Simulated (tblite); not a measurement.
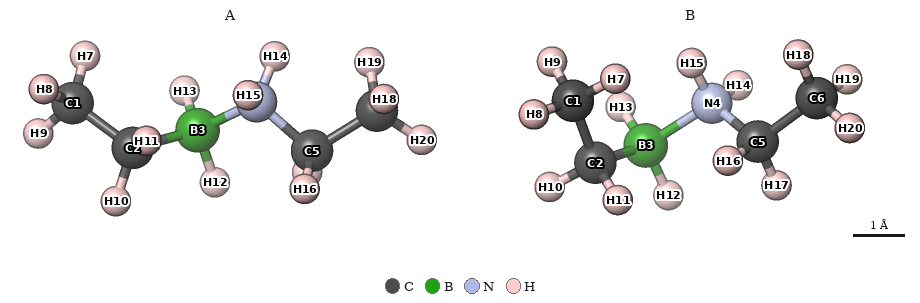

Two geometries of C₄H₁₄BN, drawn at one scale. One is the start of a relaxation, the other its converged end. A ball-and-stick model, seen face on.

Theory: tblite 0.8.0, GFN2-xTB geometry optimisation, gas phase. 

Question: Which geometry has the lower energy?

Answer: Structure B is the relaxed one. The energy falls by 113.0 kJ/mol in 221 geometry steps. The largest move after the best rigid fit is that of H7, 2.38 Å. Largest moves by element: H 2.38 Å, C 1.11 Å, N 0.86 Å, B 0.77 Å. Near-neighbour distances that change, for instance: B3–N4 1.497 → 1.649 Å, C2–B3 1.591 → 1.628 Å, C1–C2 1.496 → 1.531 Å, C1–H9 1.120 → 1.089 Å. Among the angles between lasting bonds that change: B3–N4–H15 114.9° → 105.1°, B3–N4–C5 107.4° → 116.2°, C2–B3–N4 114.4° → 107.8°. Among other motions, groups turn about C2–B3 by about 60°, B3–N4 by about 50°, C1–C2 by about 45°.

The GFN2-xTB geometry optimisation behind this (20 atoms in its input) needed 2.3 s on one thread of Arm Neoverse N1, with a peak memory of 0.18 GiB. The host was shared, so the time is rough.
